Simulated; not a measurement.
# CH₂OS₂···H₂O: what the fields show

```yaml
atoms:
  - { symbol: H, position_ang: [-0.2592, -1.1041, -0.2228] }
  - { symbol: O, position_ang: [-0.5038, -0.7731, 0.6952] }
  - { symbol: C, position_ang: [-0.0845, 0.4530, 0.8615] }
  - { symbol: S, position_ang: [-0.5262, 1.0073, 2.4582] }
  - { symbol: S, position_ang: [0.7374, 1.3656, -0.2401] }
  - { symbol: H, position_ang: [0.6651, -0.4425, -1.7149] }
  - { symbol: O, position_ang: [0.2951, -1.3475, -1.7135] }
  - { symbol: H, position_ang: [0.0221, 2.2210, 2.3053] }
  - { symbol: H, position_ang: [-0.3459, -1.3796, -2.4289] }
```

The reactant side of a reaction path; geometry: PBE0-D4/def2-TZVP.

All numbers below come from RKS PBE0-D4/def2-TZVPP.

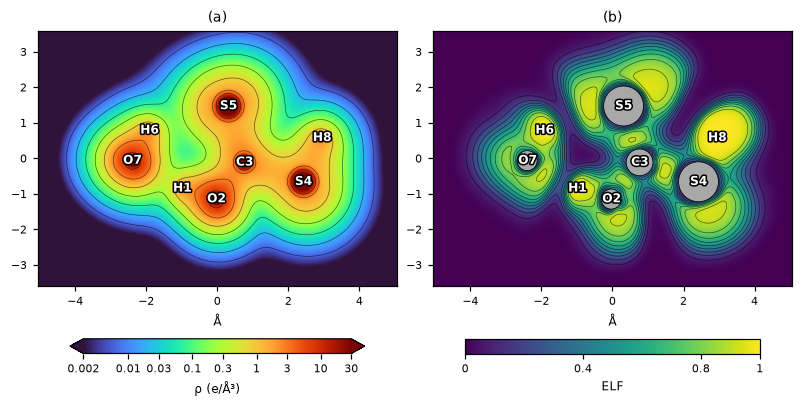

Figure 1. (a) total electron density; (b) ELF on the plane of atoms O2, C3 and S4. Grey discs cover the atomic cores in the ELF map.

**Interpret the plot.**

- The section cuts through H, O, C and S sites.
- O7···H1 (1.61 Å): the density falls to about 0.4 e/Å³ on the way; the ELF dips to about 0.25 between them (by its geometry a hydrogen bond between the two molecules, with no shared pair).
- C–O (1.31 Å): the density is about 2.7 e/Å³ at the midpoint; the ELF peaks at about 0.90 between the atoms; a polar covalent bond.
- C–S (1.65 Å): ρ at the midpoint is about 1.6 e/Å³; the ELF peaks at about 0.90 between the atoms, as expected for localised, covalent bonding.
- O–H (0.98 Å): ρ is about 3.8 e/Å³ halfway; the ELF climbs to about 1 towards the hydrogen, as it does in any bond to H (an ordinary covalent bond to hydrogen).
- C–S (1.75 Å): ρ at the midpoint is about 1.4 e/Å³; the ELF peaks at about 0.95 between the atoms (a covalent bond).
- The ELF also peaks beside O2, S4 and S5, away from the bonds: lone-pair regions.

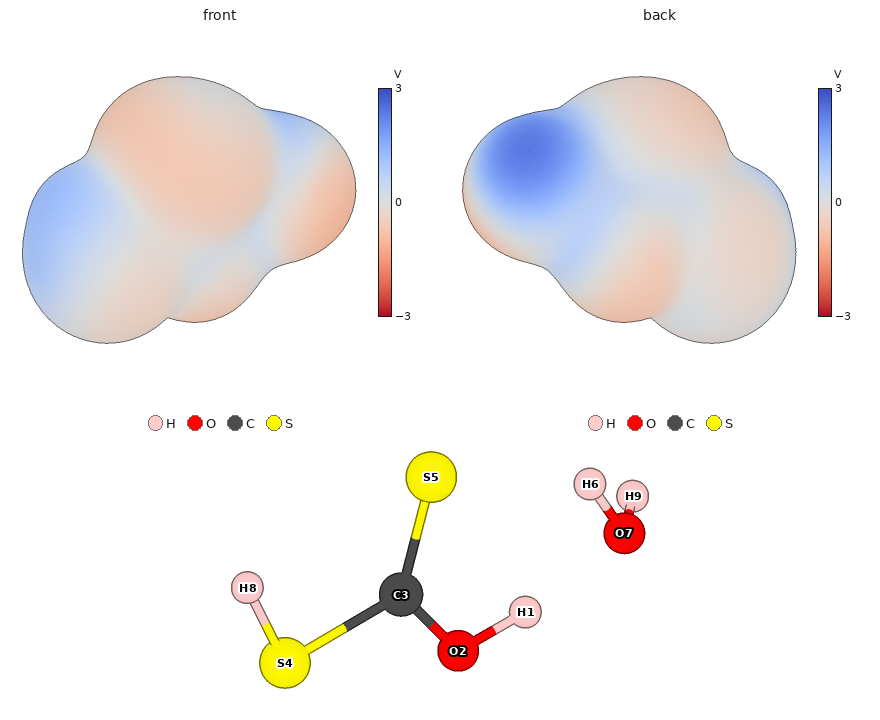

Figure 2. The electrostatic potential painted on the density surface at 0.001 e/bohr³, seen from the front and from behind; the colour scale runs from red (negative) to blue (positive). The bare structure is drawn below in the same view.

**Describe the electrostatic potential map.**

The most negative region (about −0.9 V) lies over O7, the most positive (about +2.3 V) over H9.

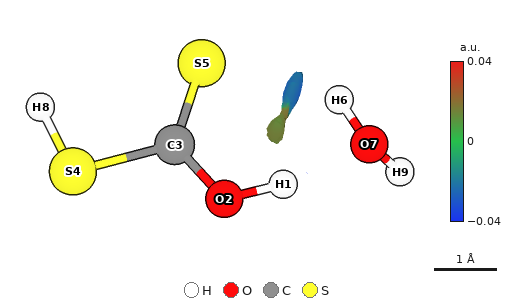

Figure 3. Non-covalent interaction (NCI) plot: the surface where the reduced density gradient is 0.4, for densities under 0.05 a.u., coloured by sign(λ₂)ρ; seen at a tilt.

**Identify the weak interactions.**

H6···S5 (2.3 Å): a hydrogen bond (blue, attractive).

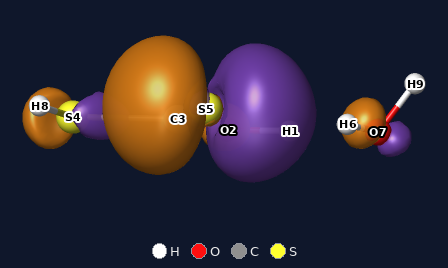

Figure 4. The HOMO at ±0.15 Å⁻³ᐟ² (orange and purple are the two phases), seen from one side.

**Where does this orbital lie, and at what energy?**

Its weight (Hirshfeld) is mainly on S5 (about 75 %) and S4 (about 5 %); largely a lone pair of S5. Its energy is −7.01 eV.

The PBE0-D4/def2-TZVPP run behind this (9 atoms in its input) took 2.8 s (wall time) on 4 threads of Arm Neoverse V1. The command was `dft run in.yaml --threads 4 --pin off --events-out ev --progress --plain --max-ram 9574MiB`. The host was shared, and the program was a development build.
